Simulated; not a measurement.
**GaPH$_{6}$: molecular dynamics (part 1 of 3)**

The run: molecular dynamics of GaPH$_{6}$. Method and program: RKS PBE0-D4/def2-SVP.

It belongs to a series of runs on one base structure; here: dynamics from the highest image of the converged band. Figures and captions count atoms from 1; the log counts them from 0 in places.

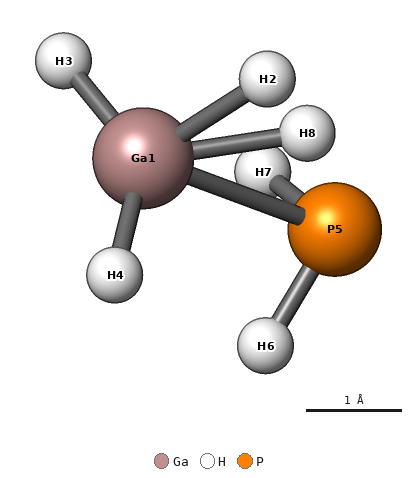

The input geometry (ball-and-stick view, seen at a tilt; atoms are numbered from 1 in the order of the input). Sticks mark near contacts. Bond lengths as drawn: Ga–H 1.55 to 1.75 Å, Ga–P 2.65 Å and H–P 1.42 Å.

**The input**
```yaml
crystal:
  periodic: [false, false, false]
  atoms:
    - { symbol: Ga, position_ang: [0.048426, -0.277896, 0.00046] }
    - { symbol: H, position_ang: [-0.068071, 0.167553, 1.655962] }
    - { symbol: H, position_ang: [1.483039, 0.042828, -0.488488] }
    - { symbol: H, position_ang: [-1.381873, -0.158569, -0.58607] }
    - { symbol: P, position_ang: [0.128804, -2.662306, 1.162836] }
    - { symbol: H, position_ang: [-0.647279, -3.000218, 0.016988] }
    - { symbol: H, position_ang: [1.3964, -2.778858, 0.523909] }
    - { symbol: H, position_ang: [-0.010143, -0.941736, 1.617803] }
basis:
  gaussian: { orbitals: def2-SVP }
hamiltonian:
  xc: pbe0
  dispersion: d4
md:
  timestep: 0.5
  n_steps: 200
  ensemble: nve
  temperature: 100.0
  initial_velocities: maxwell_boltzmann
  seed: 4924
```

Run as:
```bash
dft run input.yaml --threads 1 --pin off --max-ram 2048MiB --backend cpu --events-out ev --progress --plain --runs-dir out
```

**What the program printed**
```
Engine: dft, x86_64-unknown-linux-gnu
Functional definition: PBE0
  parameter a = 0.25
  parameter kappa = 0.804
  parameter beta = 0.06672455060314922
  exchange = (1 - a)*pbe_x(kappa = kappa, mu = beta*pi^2/3) + a*exact_x
  correlation = pbe_c(beta = beta)
849 factors; integrals over basis functions are off by at most 3.6e-4 eV
mean field evaluation 1: about -61741.4536 eV, gradient 2.0e1 eV
mean field evaluation 2: about -61741.4800 eV, gradient 2.3e1 eV
mean field evaluation 4: about -61742.0458 eV, gradient 3.3e-1 eV
mean field evaluation 8: about -61742.0446 eV, gradient 2.4e-2 eV
mean field -61742.04458692 eV, -2268.9782883085 hartree, gradient 6.5e-5 eV, S^2 0.000000; 0 other end points of the search recorded, 0 dependent functions left out
the calculation of the forces begins
reference -61742.04461461 eV, -2268.9782893261 hartree; 26, 26 occupied and 54, 54 virtual orbitals, 849 factors
md step     0: t =     0.00 fs  T =   100.0 K  F+E_penalty+E_count = -61742.17335412 eV  E_kin = 0.077556 eV  conserved = -61742.09579812 eV  (23 SCF iters)
these checks for a lower state are left out or cut short: starts, cluster_reference, orbital_swaps, neighbouring_geometries, increment
849 factors; integrals over basis functions are off by at most 3.3e-4 eV
mean field evaluation 16: about -61742.0439 eV, gradient 7.5e-4 eV
mean field -61742.04352768 eV, -2268.9782493821 hartree, gradient 3.4e-5 eV, S^2 0.000000; 0 other end points of the search recorded, 0 dependent functions left out
the calculation of the forces begins
reference -61742.04355535 eV, -2268.9782503990 hartree; 26, 26 occupied and 54, 54 virtual orbitals, 849 factors
md step     1: t =     0.50 fs  T =    98.7 K  F+E_penalty+E_count = -61742.17232457 eV  E_kin = 0.076530 eV  conserved = -61742.09579456 eV  (24 SCF iters)
[... from here on the SCF iterations and repeated set-up lines of each step are left out, up to the last step ...]
md step     2: t =     1.00 fs  T =    94.1 K  F+E_penalty+E_count = -61742.16878078 eV  E_kin = 0.073009 eV  conserved = -61742.09577146 eV  (24 SCF iters)
md step     3: t =     1.50 fs  T =    86.9 K  F+E_penalty+E_count = -61742.16311128 eV  E_kin = 0.067380 eV  conserved = -61742.09573159 eV  (24 SCF iters)
md step     4: t =     2.00 fs  T =    77.7 K  F+E_penalty+E_count = -61742.15596786 eV  E_kin = 0.060287 eV  conserved = -61742.09568044 eV  (24 SCF iters)
md step     5: t =     2.50 fs  T =    67.8 K  F+E_penalty+E_count = -61742.14817700 eV  E_kin = 0.052551 eV  conserved = -61742.09562550 eV  (24 SCF iters)
md step     6: t =     3.00 fs  T =    58.1 K  F+E_penalty+E_count = -61742.14062086 eV  E_kin = 0.045046 eV  conserved = -61742.09557491 eV  (22 SCF iters)
md step     7: t =     3.50 fs  T =    49.7 K  F+E_penalty+E_count = -61742.13410925 eV  E_kin = 0.038573 eV  conserved = -61742.09553593 eV  (22 SCF iters)
md step     8: t =     4.00 fs  T =    43.5 K  F+E_penalty+E_count = -61742.12926629 eV  E_kin = 0.033753 eV  conserved = -61742.09551342 eV  (21 SCF iters)
md step     9: t =     4.50 fs  T =    39.9 K  F+E_penalty+E_count = -61742.12645321 eV  E_kin = 0.030944 eV  conserved = -61742.09550932 eV  (20 SCF iters)
md step    10: t =     5.00 fs  T =    39.0 K  F+E_penalty+E_count = -61742.12573883 eV  E_kin = 0.030216 eV  conserved = -61742.09552233 eV  (21 SCF iters)
md step    11: t =     5.50 fs  T =    40.4 K  F+E_penalty+E_count = -61742.12691988 eV  E_kin = 0.031371 eV  conserved = -61742.09554857 eV  (21 SCF iters)
md step    12: t =     6.00 fs  T =    43.8 K  F+E_penalty+E_count = -61742.12958224 eV  E_kin = 0.034000 eV  conserved = -61742.09558253 eV  (21 SCF iters)
md step    13: t =     6.50 fs  T =    48.4 K  F+E_penalty+E_count = -61742.13318704 eV  E_kin = 0.037569 eV  conserved = -61742.09561831 eV  (21 SCF iters)
md step    14: t =     7.00 fs  T =    53.5 K  F+E_penalty+E_count = -61742.13716316 eV  E_kin = 0.041512 eV  conserved = -61742.09565075 eV  (22 SCF iters)
md step    15: t =     7.50 fs  T =    58.4 K  F+E_penalty+E_count = -61742.14098893 eV  E_kin = 0.045313 eV  conserved = -61742.09567615 eV  (22 SCF iters)
md step    16: t =     8.00 fs  T =    62.6 K  F+E_penalty+E_count = -61742.14425092 eV  E_kin = 0.048558 eV  conserved = -61742.09569247 eV  (22 SCF iters)
md step    17: t =     8.50 fs  T =    65.7 K  F+E_penalty+E_count = -61742.14667481 eV  E_kin = 0.050975 eV  conserved = -61742.09569972 eV  (24 SCF iters)
md step    18: t =     9.00 fs  T =    67.6 K  F+E_penalty+E_count = -61742.14812731 eV  E_kin = 0.052428 eV  conserved = -61742.09569915 eV  (24 SCF iters)
md step    19: t =     9.50 fs  T =    68.2 K  F+E_penalty+E_count = -61742.14859631 eV  E_kin = 0.052903 eV  conserved = -61742.09569311 eV  (24 SCF iters)
md step    20: t =    10.00 fs  T =    67.7 K  F+E_penalty+E_count = -61742.14815630 eV  E_kin = 0.052472 eV  conserved = -61742.09568415 eV  (25 SCF iters)
md step    21: t =    10.50 fs  T =    66.1 K  F+E_penalty+E_count = -61742.14692972 eV  E_kin = 0.051255 eV  conserved = -61742.09567438 eV  (21 SCF iters)
md step    22: t =    11.00 fs  T =    63.7 K  F+E_penalty+E_count = -61742.14505343 eV  E_kin = 0.049388 eV  conserved = -61742.09566538 eV  (21 SCF iters)
md step    23: t =    11.50 fs  T =    60.6 K  F+E_penalty+E_count = -61742.14265650 eV  E_kin = 0.046999 eV  conserved = -61742.09565745 eV  (22 SCF iters)
md step    24: t =    12.00 fs  T =    57.0 K  F+E_penalty+E_count = -61742.13985530 eV  E_kin = 0.044206 eV  conserved = -61742.09564971 eV  (21 SCF iters)
md step    25: t =    12.50 fs  T =    53.0 K  F+E_penalty+E_count = -61742.13676630 eV  E_kin = 0.041126 eV  conserved = -61742.09564056 eV  (22 SCF iters)
md step    26: t =    13.00 fs  T =    48.9 K  F+E_penalty+E_count = -61742.13353295 eV  E_kin = 0.037905 eV  conserved = -61742.09562777 eV  (22 SCF iters)
md step    27: t =    13.50 fs  T =    44.8 K  F+E_penalty+E_count = -61742.13036079 eV  E_kin = 0.034752 eV  conserved = -61742.09560916 eV  (22 SCF iters)
md step    28: t =    14.00 fs  T =    41.2 K  F+E_penalty+E_count = -61742.12755036 eV  E_kin = 0.031967 eV  conserved = -61742.09558340 eV  (22 SCF iters)
md step    29: t =    14.50 fs  T =    38.6 K  F+E_penalty+E_count = -61742.12551623 eV  E_kin = 0.029966 eV  conserved = -61742.09555060 eV  (22 SCF iters)
md step    30: t =    15.00 fs  T =    37.7 K  F+E_penalty+E_count = -61742.12478260 eV  E_kin = 0.029270 eV  conserved = -61742.09551305 eV  (22 SCF iters)
md step    31: t =    15.50 fs  T =    39.3 K  F+E_penalty+E_count = -61742.12594830 eV  E_kin = 0.030474 eV  conserved = -61742.09547465 eV  (23 SCF iters)
md step    32: t =    16.00 fs  T =    44.1 K  F+E_penalty+E_count = -61742.12962421 eV  E_kin = 0.034183 eV  conserved = -61742.09544077 eV  (22 SCF iters)
md step    33: t =    16.50 fs  T =    52.8 K  F+E_penalty+E_count = -61742.13635034 eV  E_kin = 0.040933 eV  conserved = -61742.09541732 eV  (23 SCF iters)
md step    34: t =    17.00 fs  T =    65.9 K  F+E_penalty+E_count = -61742.14650655 eV  E_kin = 0.051097 eV  conserved = -61742.09540995 eV  (23 SCF iters)
md step    35: t =    17.50 fs  T =    83.6 K  F+E_penalty+E_count = -61742.16022967 eV  E_kin = 0.064806 eV  conserved = -61742.09542405 eV  (23 SCF iters)
md step    36: t =    18.00 fs  T =   105.6 K  F+E_penalty+E_count = -61742.17734126 eV  E_kin = 0.081876 eV  conserved = -61742.09546494 eV  (23 SCF iters)
md step    37: t =    18.50 fs  T =   131.2 K  F+E_penalty+E_count = -61742.19728185 eV  E_kin = 0.101743 eV  conserved = -61742.09553836 eV  (23 SCF iters)
md step    38: t =    19.00 fs  T =   159.1 K  F+E_penalty+E_count = -61742.21904632 eV  E_kin = 0.123396 eV  conserved = -61742.09565056 eV  (23 SCF iters)
md step    39: t =    19.50 fs  T =   187.4 K  F+E_penalty+E_count = -61742.24112861 eV  E_kin = 0.145323 eV  conserved = -61742.09580549 eV  (23 SCF iters)
md step    40: t =    20.00 fs  T =   213.4 K  F+E_penalty+E_count = -61742.26149574 eV  E_kin = 0.165487 eV  conserved = -61742.09600859 eV  (23 SCF iters)
md step    41: t =    20.50 fs  T =   233.9 K  F+E_penalty+E_count = -61742.27761270 eV  E_kin = 0.181370 eV  conserved = -61742.09624222 eV  (24 SCF iters)
md step    42: t =    21.00 fs  T =   245.5 K  F+E_penalty+E_count = -61742.28685669 eV  E_kin = 0.190437 eV  conserved = -61742.09641999 eV  (24 SCF iters)
md step    43: t =    21.50 fs  T =   246.8 K  F+E_penalty+E_count = -61742.28782605 eV  E_kin = 0.191429 eV  conserved = -61742.09639715 eV  (23 SCF iters)
md step    44: t =    22.00 fs  T =   240.3 K  F+E_penalty+E_count = -61742.28242049 eV  E_kin = 0.186385 eV  conserved = -61742.09603518 eV  (24 SCF iters)
md step    45: t =    22.50 fs  T =   235.0 K  F+E_penalty+E_count = -61742.27758604 eV  E_kin = 0.182220 eV  conserved = -61742.09536643 eV  (23 SCF iters)
md step    46: t =    23.00 fs  T =   244.5 K  F+E_penalty+E_count = -61742.28434556 eV  E_kin = 0.189604 eV  conserved = -61742.09474166 eV  (23 SCF iters)
md step    47: t =    23.50 fs  T =   280.7 K  F+E_penalty+E_count = -61742.31236500 eV  E_kin = 0.217711 eV  conserved = -61742.09465409 eV  (23 SCF iters)
md step    48: t =    24.00 fs  T =   345.1 K  F+E_penalty+E_count = -61742.36289717 eV  E_kin = 0.267646 eV  conserved = -61742.09525116 eV  (23 SCF iters)
md step    49: t =    24.50 fs  T =   426.4 K  F+E_penalty+E_count = -61742.42681396 eV  E_kin = 0.330670 eV  conserved = -61742.09614426 eV  (23 SCF iters)
md step    50: t =    25.00 fs  T =   507.3 K  F+E_penalty+E_count = -61742.49023376 eV  E_kin = 0.393430 eV  conserved = -61742.09680381 eV  (23 SCF iters, 3 dispersion substeps)
md step    51: t =    25.50 fs  T =   574.3 K  F+E_penalty+E_count = -61742.54237914 eV  E_kin = 0.445389 eV  conserved = -61742.09698992 eV  (23 SCF iters, 3 dispersion substeps)
md step    52: t =    26.00 fs  T =   622.5 K  F+E_penalty+E_count = -61742.57954212 eV  E_kin = 0.482766 eV  conserved = -61742.09677563 eV  (23 SCF iters, 3 dispersion substeps)
md step    53: t =    26.50 fs  T =   655.1 K  F+E_penalty+E_count = -61742.60442302 eV  E_kin = 0.508071 eV  conserved = -61742.09635224 eV  (23 SCF iters, 3 dispersion substeps)
md step    54: t =    27.00 fs  T =   680.2 K  F+E_penalty+E_count = -61742.62343388 eV  E_kin = 0.527542 eV  conserved = -61742.09589226 eV  (23 SCF iters, 3 dispersion substeps)
md step    55: t =    27.50 fs  T =   707.0 K  F+E_penalty+E_count = -61742.64381282 eV  E_kin = 0.548303 eV  conserved = -61742.09550976 eV  (23 SCF iters, 3 dispersion substeps)
md step    56: t =    28.00 fs  T =   742.7 K  F+E_penalty+E_count = -61742.67129168 eV  E_kin = 0.576043 eV  conserved = -61742.09524840 eV  (23 SCF iters, 3 dispersion substeps)
md step    57: t =    28.50 fs  T =   792.1 K  F+E_penalty+E_count = -61742.70942161 eV  E_kin = 0.614284 eV  conserved = -61742.09513766 eV  (24 SCF iters, 3 dispersion substeps)
md step    58: t =    29.00 fs  T =   856.6 K  F+E_penalty+E_count = -61742.75959962 eV  E_kin = 0.664356 eV  conserved = -61742.09524328 eV  (24 SCF iters, 3 dispersion substeps)
md step    59: t =    29.50 fs  T =   934.5 K  F+E_penalty+E_count = -61742.82041807 eV  E_kin = 0.724767 eV  conserved = -61742.09565098 eV  (23 SCF iters, 3 dispersion substeps)
md step    60: t =    30.00 fs  T =  1018.6 K  F+E_penalty+E_count = -61742.88646579 eV  E_kin = 0.789988 eV  conserved = -61742.09647744 eV  (23 SCF iters, 3 dispersion substeps)
md step    61: t =    30.50 fs  T =  1093.8 K  F+E_penalty+E_count = -61742.94592741 eV  E_kin = 0.848300 eV  conserved = -61742.09762735 eV  (22 SCF iters, 3 dispersion substeps)
md step    62: t =    31.00 fs  T =  1140.0 K  F+E_penalty+E_count = -61742.98261967 eV  E_kin = 0.884107 eV  conserved = -61742.09851299 eV  (24 SCF iters, 3 dispersion substeps)
md step    63: t =    31.50 fs  T =  1144.9 K  F+E_penalty+E_count = -61742.98611361 eV  E_kin = 0.887954 eV  conserved = -61742.09815921 eV  (24 SCF iters, 3 dispersion substeps)
md step    64: t =    32.00 fs  T =  1121.0 K  F+E_penalty+E_count = -61742.96554726 eV  E_kin = 0.869403 eV  conserved = -61742.09614430 eV  (22 SCF iters, 3 dispersion substeps)
md step    65: t =    32.50 fs  T =  1107.7 K  F+E_penalty+E_count = -61742.95312787 eV  E_kin = 0.859080 eV  conserved = -61742.09404814 eV  (23 SCF iters, 3 dispersion substeps)
md step    66: t =    33.00 fs  T =  1141.6 K  F+E_penalty+E_count = -61742.97969798 eV  E_kin = 0.885348 eV  conserved = -61742.09434974 eV  (23 SCF iters, 3 dispersion substeps)
md step    67: t =    33.50 fs  T =  1217.1 K  F+E_penalty+E_count = -61743.04072547 eV  E_kin = 0.943936 eV  conserved = -61742.09678950 eV  (22 SCF iters, 3 dispersion substeps)
md step    68: t =    34.00 fs  T =  1291.0 K  F+E_penalty+E_count = -61743.10001421 eV  E_kin = 1.001268 eV  conserved = -61742.09874604 eV  (23 SCF iters, 3 dispersion substeps)
md step    69: t =    34.50 fs  T =  1324.8 K  F+E_penalty+E_count = -61743.12632529 eV  E_kin = 1.027444 eV  conserved = -61742.09888136 eV  (23 SCF iters, 3 dispersion substeps)
md step    70: t =    35.00 fs  T =  1311.5 K  F+E_penalty+E_count = -61743.11493975 eV  E_kin = 1.017169 eV  conserved = -61742.09777121 eV  (22 SCF iters, 3 dispersion substeps)
md step    71: t =    35.50 fs  T =  1270.6 K  F+E_penalty+E_count = -61743.08190275 eV  E_kin = 0.985440 eV  conserved = -61742.09646246 eV  (23 SCF iters, 3 dispersion substeps)
md step    72: t =    36.00 fs  T =  1227.2 K  F+E_penalty+E_count = -61743.04738803 eV  E_kin = 0.951799 eV  conserved = -61742.09558933 eV  (23 SCF iters, 3 dispersion substeps)
md step    73: t =    36.50 fs  T =  1196.7 K  F+E_penalty+E_count = -61743.02311368 eV  E_kin = 0.928095 eV  conserved = -61742.09501877 eV  (23 SCF iters, 3 dispersion substeps)
md step    74: t =    37.00 fs  T =  1188.4 K  F+E_penalty+E_count = -61743.01651283 eV  E_kin = 0.921674 eV  conserved = -61742.09483904 eV  (23 SCF iters, 3 dispersion substeps)
md step    75: t =    37.50 fs  T =  1205.8 K  F+E_penalty+E_count = -61743.03035365 eV  E_kin = 0.935204 eV  conserved = -61742.09514998 eV  (23 SCF iters, 3 dispersion substeps)
md step    76: t =    38.00 fs  T =  1243.7 K  F+E_penalty+E_count = -61743.06040968 eV  E_kin = 0.964586 eV  conserved = -61742.09582340 eV  (23 SCF iters, 3 dispersion substeps)
md step    77: t =    38.50 fs  T =  1291.1 K  F+E_penalty+E_count = -61743.09832979 eV  E_kin = 1.001312 eV  conserved = -61742.09701789 eV  (23 SCF iters, 3 dispersion substeps)
md step    78: t =    39.00 fs  T =  1325.5 K  F+E_penalty+E_count = -61743.12645395 eV  E_kin = 1.027990 eV  conserved = -61742.09846406 eV  (23 SCF iters, 3 dispersion substeps)
md step    79: t =    39.50 fs  T =  1320.4 K  F+E_penalty+E_count = -61743.12307683 eV  E_kin = 1.024032 eV  conserved = -61742.09904500 eV  (23 SCF iters, 3 dispersion substeps)
md step    80: t =    40.00 fs  T =  1269.4 K  F+E_penalty+E_count = -61743.08207410 eV  E_kin = 0.984470 eV  conserved = -61742.09760419 eV  (23 SCF iters, 3 dispersion substeps)
md step    81: t =    40.50 fs  T =  1203.3 K  F+E_penalty+E_count = -61743.02793764 eV  E_kin = 0.933251 eV  conserved = -61742.09468670 eV  (23 SCF iters, 3 dispersion substeps)
md step    82: t =    41.00 fs  T =  1174.5 K  F+E_penalty+E_count = -61743.00424053 eV  E_kin = 0.910867 eV  conserved = -61742.09337363 eV  (23 SCF iters, 3 dispersion substeps)
md step    83: t =    41.50 fs  T =  1204.7 K  F+E_penalty+E_count = -61743.02972263 eV  E_kin = 0.934337 eV  conserved = -61742.09538545 eV  (23 SCF iters, 3 dispersion substeps)
md step    84: t =    42.00 fs  T =  1259.9 K  F+E_penalty+E_count = -61743.07534344 eV  E_kin = 0.977129 eV  conserved = -61742.09821490 eV  (24 SCF iters, 3 dispersion substeps)
md step    85: t =    42.50 fs  T =  1288.0 K  F+E_penalty+E_count = -61743.09811143 eV  E_kin = 0.998951 eV  conserved = -61742.09916029 eV  (24 SCF iters, 3 dispersion substeps)
md step    86: t =    43.00 fs  T =  1266.8 K  F+E_penalty+E_count = -61743.08073840 eV  E_kin = 0.982507 eV  conserved = -61742.09823105 eV  (24 SCF iters, 3 dispersion substeps)
md step    87: t =    43.50 fs  T =  1210.0 K  F+E_penalty+E_count = -61743.03514275 eV  E_kin = 0.938456 eV  conserved = -61742.09668639 eV  (23 SCF iters, 3 dispersion substeps)
md step    88: t =    44.00 fs  T =  1146.5 K  F+E_penalty+E_count = -61742.98470913 eV  E_kin = 0.889203 eV  conserved = -61742.09550644 eV  (23 SCF iters, 3 dispersion substeps)
md step    89: t =    44.50 fs  T =  1098.5 K  F+E_penalty+E_count = -61742.94677463 eV  E_kin = 0.851948 eV  conserved = -61742.09482670 eV  (24 SCF iters, 3 dispersion substeps)
md step    90: t =    45.00 fs  T =  1077.8 K  F+E_penalty+E_count = -61742.93047603 eV  E_kin = 0.835870 eV  conserved = -61742.09460621 eV  (24 SCF iters, 3 dispersion substeps)
```

The PBE0-D4/def2-SVP dynamics run behind this (8 atoms in its input) needed 4.2 min of wall time on one thread of AMD EPYC 9R45 (Zen 5), with a peak memory of 0.2 GiB. The host was shared with other jobs. The program was a development build.
